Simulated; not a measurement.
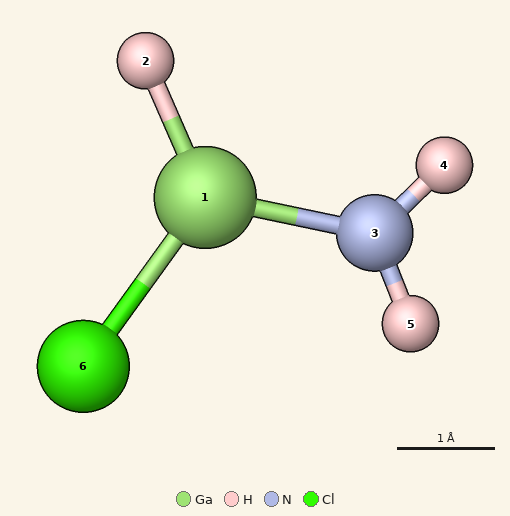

*The structure as given in the input (ball-and-stick view, seen on its broad side; atoms are numbered from 1 in the order of the input). Sticks mark near contacts.*

# GaNH3Cl: molecular dynamics (part 1 of 5)

GaNH3Cl, computed with RKS B3LYP/def2-SVP.

It belongs to a series of runs on one base structure; here: dynamics from the start. Figures and captions count atoms from 1; the log counts them from 0 in places.

### Input file
```yaml
crystal:
  periodic: [false, false, false]
  atoms:
    - { symbol: Ga, position_ang: [0.057284, -0.050516, 0.026142] }
    - { symbol: H, position_ang: [-0.056324, -0.481037, 1.51242] }
    - { symbol: "N", position_ang: [1.582354, -0.027479, -0.944742] }
    - { symbol: H, position_ang: [2.492006, -0.295477, -0.584992] }
    - { symbol: H, position_ang: [1.621329, 0.262019, -1.916382] }
    - { symbol: Cl, position_ang: [-1.704349, 0.59249, -1.067445] }
basis:
  gaussian: { orbitals: def2-SVP }
hamiltonian:
  xc: b3lyp
md:
  timestep: 0.5
  n_steps: 150
  ensemble: nvt_langevin
  temperature: 1500.0
  initial_velocities: maxwell_boltzmann
  seed: 959657
  friction: 0.005
```

Launched with:
```bash
dft run input.yaml --threads 1 --pin off --max-ram 2048MiB --backend cpu --events-out ev --progress --plain --runs-dir out
```

### The program's output
```
Engine: dft, x86_64-unknown-linux-gnu
Functional definition: B3LYP
  parameter a0 = 0.2
  parameter ax = 0.72
  parameter ac = 0.81
  exchange = (1 - a0 - ax)*slater_x + ax*b88_x + a0*exact_x
  correlation = (1 - ac)*vwn_rpa_c + ac*lyp_c
829 factors; integrals over basis functions are off by at most 4.5e-4 eV
mean field evaluation 1: about -66424.0357 eV, gradient 6.2e1 eV
mean field evaluation 2: about -66393.1019 eV, gradient 1.2e2 eV
mean field evaluation 4: about -66431.3744 eV, gradient 7.8e0 eV
mean field evaluation 8: about -66431.4869 eV, gradient 4.1e-1 eV
mean field evaluation 16: about -66431.4872 eV, gradient 3.8e-5 eV
mean field -66431.48720478 eV, -2441.3121258964 hartree, gradient 3.8e-5 eV, S^2 0.000000; 0 other end points of the search recorded, 0 dependent functions left out
the calculation of the forces begins
reference -66431.48743081 eV, -2441.3121342026 hartree; 29, 29 occupied and 50, 50 virtual orbitals, 829 factors
md step     0: t =     0.00 fs  T =  1250.0 K  F+E_penalty+E_count = -66431.48720478 eV  E_kin = 0.969450 eV  (26 SCF iters)
these checks for a lower state are left out or cut short: starts, cluster_reference, orbital_swaps, neighbouring_geometries, increment
829 factors; integrals over basis functions are off by at most 5.8e-4 eV
mean field -66431.43788768 eV, -2441.3103135263 hartree, gradient 5.8e-6 eV, S^2 0.000000; 0 other end points of the search recorded, 0 dependent functions left out
the calculation of the forces begins
reference -66431.43811469 eV, -2441.3103218689 hartree; 29, 29 occupied and 50, 50 virtual orbitals, 829 factors
md step     1: t =     0.50 fs  T =  1196.9 K  F+E_penalty+E_count = -66431.43788768 eV  E_kin = 0.928302 eV  (28 SCF iters)
[... from here on the SCF iterations and repeated set-up lines of each step are left out, up to the last step ...]
md step     2: t =     1.00 fs  T =  1039.3 K  F+E_penalty+E_count = -66431.31990947 eV  E_kin = 0.806018 eV  (29 SCF iters)
md step     3: t =     1.50 fs  T =   842.8 K  F+E_penalty+E_count = -66431.18298566 eV  E_kin = 0.653674 eV  (27 SCF iters)
md step     4: t =     2.00 fs  T =   688.4 K  F+E_penalty+E_count = -66431.06347979 eV  E_kin = 0.533925 eV  (28 SCF iters)
md step     5: t =     2.50 fs  T =   604.6 K  F+E_penalty+E_count = -66430.98243670 eV  E_kin = 0.468921 eV  (28 SCF iters)
md step     6: t =     3.00 fs  T =   664.7 K  F+E_penalty+E_count = -66430.95347512 eV  E_kin = 0.515502 eV  (28 SCF iters)
md step     7: t =     3.50 fs  T =   666.6 K  F+E_penalty+E_count = -66430.97839105 eV  E_kin = 0.516951 eV  (28 SCF iters)
md step     8: t =     4.00 fs  T =   765.5 K  F+E_penalty+E_count = -66431.05033485 eV  E_kin = 0.593664 eV  (29 SCF iters)
md step     9: t =     4.50 fs  T =   909.1 K  F+E_penalty+E_count = -66431.15673636 eV  E_kin = 0.705029 eV  (28 SCF iters)
md step    10: t =     5.00 fs  T =  1158.2 K  F+E_penalty+E_count = -66431.27441774 eV  E_kin = 0.898216 eV  (29 SCF iters)
md step    11: t =     5.50 fs  T =  1177.5 K  F+E_penalty+E_count = -66431.35381864 eV  E_kin = 0.913213 eV  (29 SCF iters)
md step    12: t =     6.00 fs  T =  1111.5 K  F+E_penalty+E_count = -66431.33921015 eV  E_kin = 0.862046 eV  (28 SCF iters)
md step    13: t =     6.50 fs  T =   904.3 K  F+E_penalty+E_count = -66431.20438084 eV  E_kin = 0.701330 eV  (28 SCF iters)
md step    14: t =     7.00 fs  T =   719.0 K  F+E_penalty+E_count = -66430.99264369 eV  E_kin = 0.557600 eV  (28 SCF iters)
md step    15: t =     7.50 fs  T =   561.1 K  F+E_penalty+E_count = -66430.83631978 eV  E_kin = 0.435139 eV  (28 SCF iters)
md step    16: t =     8.00 fs  T =   643.3 K  F+E_penalty+E_count = -66430.87270290 eV  E_kin = 0.498907 eV  (28 SCF iters)
md step    17: t =     8.50 fs  T =   890.5 K  F+E_penalty+E_count = -66431.05616189 eV  E_kin = 0.690649 eV  (28 SCF iters)
md step    18: t =     9.00 fs  T =  1122.5 K  F+E_penalty+E_count = -66431.22306540 eV  E_kin = 0.870565 eV  (27 SCF iters)
md step    19: t =     9.50 fs  T =  1185.5 K  F+E_penalty+E_count = -66431.27613517 eV  E_kin = 0.919407 eV  (28 SCF iters)
md step    20: t =    10.00 fs  T =  1091.4 K  F+E_penalty+E_count = -66431.21818792 eV  E_kin = 0.846433 eV  (28 SCF iters)
md step    21: t =    10.50 fs  T =   852.8 K  F+E_penalty+E_count = -66431.10168643 eV  E_kin = 0.661370 eV  (28 SCF iters)
md step    22: t =    11.00 fs  T =   660.8 K  F+E_penalty+E_count = -66430.97662819 eV  E_kin = 0.512514 eV  (28 SCF iters)
md step    23: t =    11.50 fs  T =   530.0 K  F+E_penalty+E_count = -66430.87173687 eV  E_kin = 0.411028 eV  (28 SCF iters)
md step    24: t =    12.00 fs  T =   422.8 K  F+E_penalty+E_count = -66430.80760983 eV  E_kin = 0.327903 eV  (29 SCF iters)
md step    25: t =    12.50 fs  T =   443.2 K  F+E_penalty+E_count = -66430.79870276 eV  E_kin = 0.343751 eV  (23 SCF iters)
md step    26: t =    13.00 fs  T =   552.6 K  F+E_penalty+E_count = -66430.84236844 eV  E_kin = 0.428538 eV  (29 SCF iters)
md step    27: t =    13.50 fs  T =   695.1 K  F+E_penalty+E_count = -66430.92741918 eV  E_kin = 0.539124 eV  (28 SCF iters)
md step    28: t =    14.00 fs  T =   850.0 K  F+E_penalty+E_count = -66431.04305110 eV  E_kin = 0.659223 eV  (29 SCF iters)
md step    29: t =    14.50 fs  T =  1013.4 K  F+E_penalty+E_count = -66431.15966096 eV  E_kin = 0.785920 eV  (28 SCF iters)
md step    30: t =    15.00 fs  T =  1191.3 K  F+E_penalty+E_count = -66431.22897011 eV  E_kin = 0.923899 eV  (30 SCF iters)
md step    31: t =    15.50 fs  T =  1150.0 K  F+E_penalty+E_count = -66431.20055508 eV  E_kin = 0.891922 eV  (30 SCF iters)
md step    32: t =    16.00 fs  T =   970.1 K  F+E_penalty+E_count = -66431.05203199 eV  E_kin = 0.752354 eV  (30 SCF iters)
md step    33: t =    16.50 fs  T =   753.0 K  F+E_penalty+E_count = -66430.85072165 eV  E_kin = 0.583987 eV  (29 SCF iters)
md step    34: t =    17.00 fs  T =   580.0 K  F+E_penalty+E_count = -66430.75513010 eV  E_kin = 0.449857 eV  (30 SCF iters)
md step    35: t =    17.50 fs  T =   712.6 K  F+E_penalty+E_count = -66430.86970746 eV  E_kin = 0.552638 eV  (30 SCF iters)
md step    36: t =    18.00 fs  T =   950.1 K  F+E_penalty+E_count = -66431.09413524 eV  E_kin = 0.736887 eV  (29 SCF iters)
md step    37: t =    18.50 fs  T =  1221.3 K  F+E_penalty+E_count = -66431.26441671 eV  E_kin = 0.947215 eV  (28 SCF iters)
md step    38: t =    19.00 fs  T =  1262.1 K  F+E_penalty+E_count = -66431.30676111 eV  E_kin = 0.978814 eV  (29 SCF iters)
md step    39: t =    19.50 fs  T =  1183.8 K  F+E_penalty+E_count = -66431.24103376 eV  E_kin = 0.918145 eV  (29 SCF iters)
md step    40: t =    20.00 fs  T =  1090.9 K  F+E_penalty+E_count = -66431.12657850 eV  E_kin = 0.846051 eV  (29 SCF iters)
md step    41: t =    20.50 fs  T =   960.8 K  F+E_penalty+E_count = -66431.01200794 eV  E_kin = 0.745180 eV  (29 SCF iters)
md step    42: t =    21.00 fs  T =   900.0 K  F+E_penalty+E_count = -66430.92348874 eV  E_kin = 0.697993 eV  (29 SCF iters)
md step    43: t =    21.50 fs  T =   833.6 K  F+E_penalty+E_count = -66430.87498524 eV  E_kin = 0.646469 eV  (29 SCF iters)
md step    44: t =    22.00 fs  T =   827.6 K  F+E_penalty+E_count = -66430.87867388 eV  E_kin = 0.641815 eV  (27 SCF iters)
md step    45: t =    22.50 fs  T =   909.1 K  F+E_penalty+E_count = -66430.93667650 eV  E_kin = 0.705071 eV  (26 SCF iters)
md step    46: t =    23.00 fs  T =  1044.0 K  F+E_penalty+E_count = -66431.03527218 eV  E_kin = 0.809684 eV  (26 SCF iters)
md step    47: t =    23.50 fs  T =  1208.4 K  F+E_penalty+E_count = -66431.15348582 eV  E_kin = 0.937165 eV  (25 SCF iters)
md step    48: t =    24.00 fs  T =  1337.4 K  F+E_penalty+E_count = -66431.27026781 eV  E_kin = 1.037257 eV  (26 SCF iters)
md step    49: t =    24.50 fs  T =  1432.6 K  F+E_penalty+E_count = -66431.34567492 eV  E_kin = 1.111087 eV  (28 SCF iters)
md step    50: t =    25.00 fs  T =  1356.6 K  F+E_penalty+E_count = -66431.32950396 eV  E_kin = 1.052161 eV  (28 SCF iters)
md step    51: t =    25.50 fs  T =  1229.2 K  F+E_penalty+E_count = -66431.19972672 eV  E_kin = 0.953314 eV  (29 SCF iters)
md step    52: t =    26.00 fs  T =   923.8 K  F+E_penalty+E_count = -66431.00407201 eV  E_kin = 0.716433 eV  (29 SCF iters)
md step    53: t =    26.50 fs  T =   760.8 K  F+E_penalty+E_count = -66430.88560736 eV  E_kin = 0.590009 eV  (28 SCF iters)
md step    54: t =    27.00 fs  T =   885.4 K  F+E_penalty+E_count = -66430.95483221 eV  E_kin = 0.686674 eV  (29 SCF iters)
md step    55: t =    27.50 fs  T =  1083.9 K  F+E_penalty+E_count = -66431.13997036 eV  E_kin = 0.840591 eV  (29 SCF iters)
md step    56: t =    28.00 fs  T =  1254.2 K  F+E_penalty+E_count = -66431.27402604 eV  E_kin = 0.972681 eV  (28 SCF iters)
md step    57: t =    28.50 fs  T =  1271.6 K  F+E_penalty+E_count = -66431.27128836 eV  E_kin = 0.986201 eV  (27 SCF iters)
md step    58: t =    29.00 fs  T =  1121.7 K  F+E_penalty+E_count = -66431.15673619 eV  E_kin = 0.869948 eV  (29 SCF iters)
md step    59: t =    29.50 fs  T =   948.5 K  F+E_penalty+E_count = -66431.00452967 eV  E_kin = 0.735654 eV  (25 SCF iters)
md step    60: t =    30.00 fs  T =   854.0 K  F+E_penalty+E_count = -66430.87848579 eV  E_kin = 0.662310 eV  (26 SCF iters)
md step    61: t =    30.50 fs  T =   782.4 K  F+E_penalty+E_count = -66430.79669009 eV  E_kin = 0.606795 eV  (25 SCF iters)
md step    62: t =    31.00 fs  T =   673.4 K  F+E_penalty+E_count = -66430.74884605 eV  E_kin = 0.522242 eV  (25 SCF iters)
md step    63: t =    31.50 fs  T =   611.1 K  F+E_penalty+E_count = -66430.72929768 eV  E_kin = 0.473949 eV  (26 SCF iters)
md step    64: t =    32.00 fs  T =   663.9 K  F+E_penalty+E_count = -66430.74413948 eV  E_kin = 0.514895 eV  (25 SCF iters)
md step    65: t =    32.50 fs  T =   748.2 K  F+E_penalty+E_count = -66430.79865629 eV  E_kin = 0.580254 eV  (25 SCF iters)
md step    66: t =    33.00 fs  T =   891.7 K  F+E_penalty+E_count = -66430.88108254 eV  E_kin = 0.691546 eV  (26 SCF iters)
md step    67: t =    33.50 fs  T =   960.8 K  F+E_penalty+E_count = -66430.96926588 eV  E_kin = 0.745161 eV  (26 SCF iters)
md step    68: t =    34.00 fs  T =  1006.4 K  F+E_penalty+E_count = -66431.03468373 eV  E_kin = 0.780543 eV  (29 SCF iters)
md step    69: t =    34.50 fs  T =   995.9 K  F+E_penalty+E_count = -66431.03244097 eV  E_kin = 0.772377 eV  (28 SCF iters)
md step    70: t =    35.00 fs  T =   863.1 K  F+E_penalty+E_count = -66430.93950534 eV  E_kin = 0.669412 eV  (29 SCF iters)
md step    71: t =    35.50 fs  T =   726.0 K  F+E_penalty+E_count = -66430.80961361 eV  E_kin = 0.563071 eV  (29 SCF iters)
md step    72: t =    36.00 fs  T =   606.0 K  F+E_penalty+E_count = -66430.76316406 eV  E_kin = 0.469973 eV  (28 SCF iters)
md step    73: t =    36.50 fs  T =   712.6 K  F+E_penalty+E_count = -66430.87335367 eV  E_kin = 0.552691 eV  (28 SCF iters)
md step    74: t =    37.00 fs  T =   950.3 K  F+E_penalty+E_count = -66431.05321888 eV  E_kin = 0.736984 eV  (29 SCF iters)
md step    75: t =    37.50 fs  T =  1058.8 K  F+E_penalty+E_count = -66431.14966895 eV  E_kin = 0.821179 eV  (28 SCF iters)
md step    76: t =    38.00 fs  T =  1023.9 K  F+E_penalty+E_count = -66431.11586291 eV  E_kin = 0.794101 eV  (28 SCF iters)
md step    77: t =    38.50 fs  T =   873.8 K  F+E_penalty+E_count = -66431.02225941 eV  E_kin = 0.677654 eV  (27 SCF iters)
md step    78: t =    39.00 fs  T =   814.0 K  F+E_penalty+E_count = -66430.94926507 eV  E_kin = 0.631295 eV  (29 SCF iters)
md step    79: t =    39.50 fs  T =   831.5 K  F+E_penalty+E_count = -66430.91936318 eV  E_kin = 0.644846 eV  (29 SCF iters)
md step    80: t =    40.00 fs  T =   863.4 K  F+E_penalty+E_count = -66430.91261455 eV  E_kin = 0.669584 eV  (29 SCF iters)
md step    81: t =    40.50 fs  T =   822.2 K  F+E_penalty+E_count = -66430.90776149 eV  E_kin = 0.637655 eV  (29 SCF iters)
md step    82: t =    41.00 fs  T =   861.9 K  F+E_penalty+E_count = -66430.90323236 eV  E_kin = 0.668490 eV  (29 SCF iters)
md step    83: t =    41.50 fs  T =   865.4 K  F+E_penalty+E_count = -66430.90817002 eV  E_kin = 0.671177 eV  (28 SCF iters)
md step    84: t =    42.00 fs  T =   869.1 K  F+E_penalty+E_count = -66430.93804198 eV  E_kin = 0.674037 eV  (29 SCF iters)
md step    85: t =    42.50 fs  T =  1026.1 K  F+E_penalty+E_count = -66430.99271597 eV  E_kin = 0.795778 eV  (29 SCF iters)
md step    86: t =    43.00 fs  T =  1139.1 K  F+E_penalty+E_count = -66431.05119652 eV  E_kin = 0.883406 eV  (29 SCF iters)
md step    87: t =    43.50 fs  T =  1127.0 K  F+E_penalty+E_count = -66431.08326822 eV  E_kin = 0.874021 eV  (29 SCF iters)
md step    88: t =    44.00 fs  T =  1148.3 K  F+E_penalty+E_count = -66431.05970876 eV  E_kin = 0.890568 eV  (29 SCF iters)
md step    89: t =    44.50 fs  T =  1060.0 K  F+E_penalty+E_count = -66430.98357946 eV  E_kin = 0.822112 eV  (29 SCF iters)
md step    90: t =    45.00 fs  T =   999.2 K  F+E_penalty+E_count = -66430.91835322 eV  E_kin = 0.774936 eV  (28 SCF iters)
md step    91: t =    45.50 fs  T =  1073.9 K  F+E_penalty+E_count = -66430.94595716 eV  E_kin = 0.832837 eV  (29 SCF iters)
md step    92: t =    46.00 fs  T =  1188.5 K  F+E_penalty+E_count = -66431.06159917 eV  E_kin = 0.921769 eV  (28 SCF iters)
md step    93: t =    46.50 fs  T =  1327.1 K  F+E_penalty+E_count = -66431.16929591 eV  E_kin = 1.029283 eV  (25 SCF iters)
md step    94: t =    47.00 fs  T =  1396.2 K  F+E_penalty+E_count = -66431.17650504 eV  E_kin = 1.082812 eV  (25 SCF iters)
md step    95: t =    47.50 fs  T =  1250.9 K  F+E_penalty+E_count = -66431.08830721 eV  E_kin = 0.970136 eV  (25 SCF iters)
md step    96: t =    48.00 fs  T =  1082.1 K  F+E_penalty+E_count = -66430.99713568 eV  E_kin = 0.839250 eV  (25 SCF iters)
md step    97: t =    48.50 fs  T =  1039.9 K  F+E_penalty+E_count = -66430.95960433 eV  E_kin = 0.806479 eV  (27 SCF iters)
md step    98: t =    49.00 fs  T =  1066.4 K  F+E_penalty+E_count = -66430.95724951 eV  E_kin = 0.827082 eV  (26 SCF iters)
md step    99: t =    49.50 fs  T =  1046.9 K  F+E_penalty+E_count = -66430.96035355 eV  E_kin = 0.811929 eV  (29 SCF iters)
md step   100: t =    50.00 fs  T =  1060.2 K  F+E_penalty+E_count = -66430.95000244 eV  E_kin = 0.822261 eV  (28 SCF iters)
md step   101: t =    50.50 fs  T =   932.6 K  F+E_penalty+E_count = -66430.92221172 eV  E_kin = 0.723260 eV  (29 SCF iters)
md step   102: t =    51.00 fs  T =   934.8 K  F+E_penalty+E_count = -66430.90026497 eV  E_kin = 0.724980 eV  (29 SCF iters)
md step   103: t =    51.50 fs  T =   942.3 K  F+E_penalty+E_count = -66430.90296526 eV  E_kin = 0.730784 eV  (29 SCF iters)
md step   104: t =    52.00 fs  T =   957.9 K  F+E_penalty+E_count = -66430.93214856 eV  E_kin = 0.742919 eV  (28 SCF iters)
md step   105: t =    52.50 fs  T =  1010.7 K  F+E_penalty+E_count = -66430.98002295 eV  E_kin = 0.783883 eV  (28 SCF iters)
md step   106: t =    53.00 fs  T =  1012.3 K  F+E_penalty+E_count = -66431.01686760 eV  E_kin = 0.785105 eV  (29 SCF iters)
md step   107: t =    53.50 fs  T =   969.0 K  F+E_penalty+E_count = -66431.01660754 eV  E_kin = 0.751520 eV  (29 SCF iters)
md step   108: t =    54.00 fs  T =   911.6 K  F+E_penalty+E_count = -66430.97691438 eV  E_kin = 0.707012 eV  (29 SCF iters)
md step   109: t =    54.50 fs  T =   829.1 K  F+E_penalty+E_count = -66430.93153734 eV  E_kin = 0.643014 eV  (30 SCF iters)
md step   110: t =    55.00 fs  T =   865.6 K  F+E_penalty+E_count = -66430.93429298 eV  E_kin = 0.671331 eV  (29 SCF iters)
md step   111: t =    55.50 fs  T =   948.2 K  F+E_penalty+E_count = -66431.00401687 eV  E_kin = 0.735387 eV  (28 SCF iters)
md step   112: t =    56.00 fs  T =  1013.9 K  F+E_penalty+E_count = -66431.07931118 eV  E_kin = 0.786325 eV  (29 SCF iters)
md step   113: t =    56.50 fs  T =  1043.1 K  F+E_penalty+E_count = -66431.08001851 eV  E_kin = 0.808986 eV  (28 SCF iters)
md step   114: t =    57.00 fs  T =   930.1 K  F+E_penalty+E_count = -66430.99246486 eV  E_kin = 0.721384 eV  (28 SCF iters)
md step   115: t =    57.50 fs  T =   721.6 K  F+E_penalty+E_count = -66430.90663144 eV  E_kin = 0.559653 eV  (28 SCF iters)
md step   116: t =    58.00 fs  T =   690.3 K  F+E_penalty+E_count = -66430.90998565 eV  E_kin = 0.535372 eV  (29 SCF iters)
md step   117: t =    58.50 fs  T =   705.9 K  F+E_penalty+E_count = -66430.97204908 eV  E_kin = 0.547491 eV  (28 SCF iters)
md step   118: t =    59.00 fs  T =   837.7 K  F+E_penalty+E_count = -66431.02346475 eV  E_kin = 0.649677 eV  (28 SCF iters)
md step   119: t =    59.50 fs  T =   871.2 K  F+E_penalty+E_count = -66431.02136618 eV  E_kin = 0.675665 eV  (28 SCF iters)
md step   120: t =    60.00 fs  T =   837.7 K  F+E_penalty+E_count = -66430.96777014 eV  E_kin = 0.649701 eV  (28 SCF iters)
md step   121: t =    60.50 fs  T =   753.5 K  F+E_penalty+E_count = -66430.89519759 eV  E_kin = 0.584410 eV  (28 SCF iters)
md step   122: t =    61.00 fs  T =   633.0 K  F+E_penalty+E_count = -66430.83363367 eV  E_kin = 0.490963 eV  (28 SCF iters)
md step   123: t =    61.50 fs  T =   569.9 K  F+E_penalty+E_count = -66430.80063415 eV  E_kin = 0.441992 eV  (28 SCF iters)
md step   124: t =    62.00 fs  T =   601.6 K  F+E_penalty+E_count = -66430.80380792 eV  E_kin = 0.466570 eV  (28 SCF iters)
md step   125: t =    62.50 fs  T =   616.0 K  F+E_penalty+E_count = -66430.82910577 eV  E_kin = 0.477755 eV  (28 SCF iters)
md step   126: t =    63.00 fs  T =   634.0 K  F+E_penalty+E_count = -66430.85780013 eV  E_kin = 0.491674 eV  (28 SCF iters)
md step   127: t =    63.50 fs  T =   684.6 K  F+E_penalty+E_count = -66430.88933496 eV  E_kin = 0.530932 eV  (29 SCF iters)
md step   128: t =    64.00 fs  T =   821.6 K  F+E_penalty+E_count = -66430.93890767 eV  E_kin = 0.637175 eV  (29 SCF iters)
md step   129: t =    64.50 fs  T =   959.8 K  F+E_penalty+E_count = -66431.01493729 eV  E_kin = 0.744368 eV  (29 SCF iters)
md step   130: t =    65.00 fs  T =  1091.1 K  F+E_penalty+E_count = -66431.09736482 eV  E_kin = 0.846182 eV  (28 SCF iters)
md step   131: t =    65.50 fs  T =  1135.1 K  F+E_penalty+E_count = -66431.13068240 eV  E_kin = 0.880334 eV  (29 SCF iters)
md step   132: t =    66.00 fs  T =  1078.2 K  F+E_penalty+E_count = -66431.06639524 eV  E_kin = 0.836194 eV  (29 SCF iters)
md step   133: t =    66.50 fs  T =   924.7 K  F+E_penalty+E_count = -66430.93502811 eV  E_kin = 0.717132 eV  (29 SCF iters)
md step   134: t =    67.00 fs  T =   799.6 K  F+E_penalty+E_count = -66430.85014879 eV  E_kin = 0.620116 eV  (29 SCF iters)
md step   135: t =    67.50 fs  T =   907.7 K  F+E_penalty+E_count = -66430.89403142 eV  E_kin = 0.703993 eV  (29 SCF iters)
md step   136: t =    68.00 fs  T =  1018.9 K  F+E_penalty+E_count = -66431.01630132 eV  E_kin = 0.790204 eV  (29 SCF iters)
md step   137: t =    68.50 fs  T =  1148.8 K  F+E_penalty+E_count = -66431.11567211 eV  E_kin = 0.890931 eV  (29 SCF iters)
md step   138: t =    69.00 fs  T =  1227.2 K  F+E_penalty+E_count = -66431.14019395 eV  E_kin = 0.951790 eV  (28 SCF iters)
md step   139: t =    69.50 fs  T =  1226.5 K  F+E_penalty+E_count = -66431.09084185 eV  E_kin = 0.951250 eV  (28 SCF iters)
md step   140: t =    70.00 fs  T =  1139.5 K  F+E_penalty+E_count = -66430.99735751 eV  E_kin = 0.883754 eV  (28 SCF iters)
md step   141: t =    70.50 fs  T =  1036.3 K  F+E_penalty+E_count = -66430.89839262 eV  E_kin = 0.803693 eV  (28 SCF iters)
md step   142: t =    71.00 fs  T =  1031.3 K  F+E_penalty+E_count = -66430.82225093 eV  E_kin = 0.799853 eV  (28 SCF iters)
md step   143: t =    71.50 fs  T =   994.7 K  F+E_penalty+E_count = -66430.78328508 eV  E_kin = 0.771449 eV  (28 SCF iters)
md step   144: t =    72.00 fs  T =   987.4 K  F+E_penalty+E_count = -66430.78273561 eV  E_kin = 0.765806 eV  (28 SCF iters)
md step   145: t =    72.50 fs  T =  1042.0 K  F+E_penalty+E_count = -66430.81356105 eV  E_kin = 0.808133 eV  (28 SCF iters)
md step   146: t =    73.00 fs  T =  1063.7 K  F+E_penalty+E_count = -66430.86847898 eV  E_kin = 0.824926 eV  (29 SCF iters)
md step   147: t =    73.50 fs  T =  1145.8 K  F+E_penalty+E_count = -66430.94511161 eV  E_kin = 0.888605 eV  (29 SCF iters)
md step   148: t =    74.00 fs  T =  1309.2 K  F+E_penalty+E_count = -66431.04709912 eV  E_kin = 1.015332 eV  (28 SCF iters)
```

The B3LYP/def2-SVP dynamics run behind this (6 atoms in its input) needed 4 min (wall time) on one thread of Intel Xeon 6975P-C (Granite Rapids), with a peak memory of 0.17 GiB. The host was shared, so the time is rough. The program was a development build.
